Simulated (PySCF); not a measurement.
C₅H₁₄O₂Si₂

```xyz
23

C    -3.1573    0.4850    0.1957
C    -1.8929    1.1874   -0.2996
O    -0.7131    0.6408    0.2255
C    -0.2608   -0.5658   -0.4146
C     0.3654   -1.4624    0.6564
C     1.5563   -0.7815    1.3323
Si    2.7230   -0.0446   -0.0005
O     3.3716    1.3892    0.4360
Si    1.1123   -0.0189   -1.6507
H    -3.1870    0.5035    1.2825
H    -3.1798   -0.5520   -0.1329
H    -4.0363    0.9917   -0.1934
H    -1.8624    1.1742   -1.3993
H    -1.9014    2.2309    0.0326
H    -1.1122   -1.0889   -0.8617
H     0.6894   -2.3890    0.1741
H    -0.3898   -1.7193    1.4052
H     1.1763    0.0190    1.9699
H     2.0536   -1.4955    1.9891
H     3.9498   -0.8235   -0.1582
H     2.8195    2.1215    0.6978
H     0.6695    1.2375   -2.2721
H     1.2016   -1.0125   -2.7311
```

Geometry: GFN2-xTB.

Computed with PBE0/pcSseg-1, SCF density, gas phase, non-relativistic in PySCF.

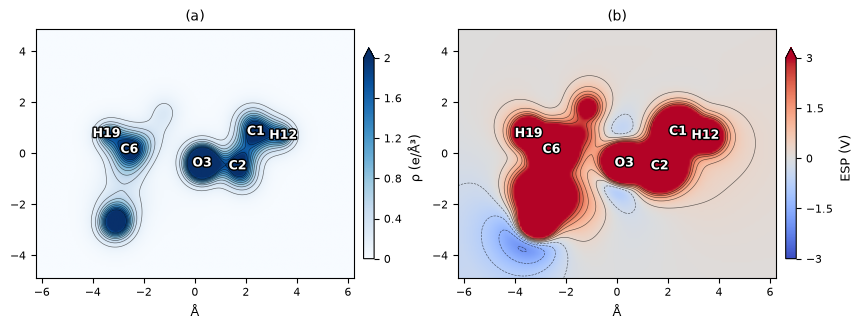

Figure 1. (a) electron density; (b) molecular electrostatic potential on the plane of atoms C1, C2 and O3.

Interpret the plot.

Answer. The plane passes through C, O and H nuclei. C–O (1.40 Å): ρ is about 2.1 e/Å³ halfway, with its minimum of 1.8 e/Å³ about 0.5 Å from C. C–C (1.53 Å): ρ is about 1.7 e/Å³ halfway. C–H (1.09 Å): ρ is about 2 e/Å³ halfway. In this plane, outside the dense part of the molecule, the potential is most negative (−1.9 V) near O8, which lies off the plane.

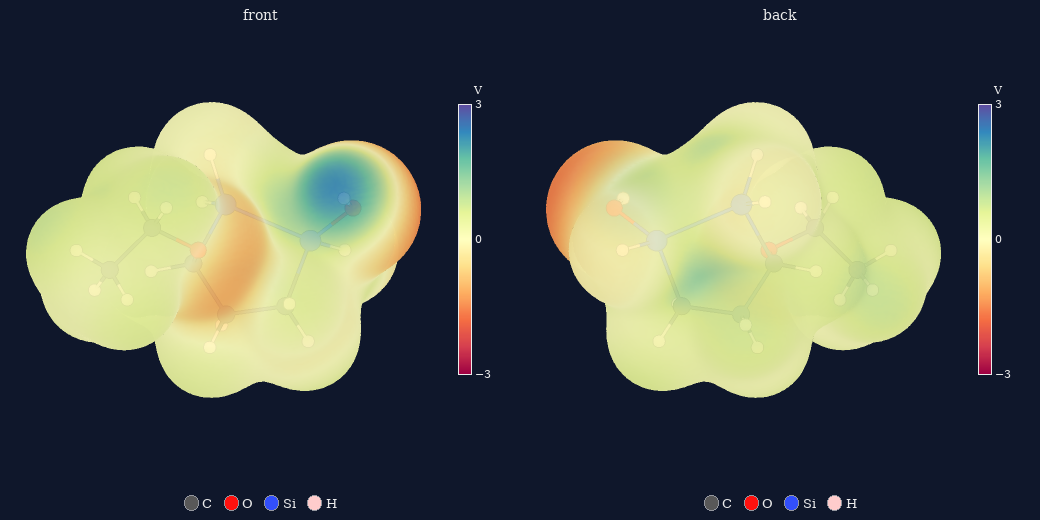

Figure 2. The molecular electrostatic potential painted on the density surface at 0.002 e/bohr³, seen from the front and from behind; red is negative and blue positive.

Which sites attract a positive test charge, and which a negative one?

Answer. A positive charge is drawn to the negative regions and a negative charge to the positive ones. The most negative region (about −1.6 V) lies over O8, the most positive (about +2.2 V) over H21. O8 is a likely acceptor of a hydrogen bond.

What dipole moment does the calculation give?

Answer. Its dipole moment is 2.24 D.

Run time: the PBE0/pcSseg-1 NMR shielding run behind this (23 atoms in its input) took 2.1 min of wall time on one thread of Arm Neoverse N1, with a peak memory of 1 GiB. The host was shared with other jobs, which can slow a run.
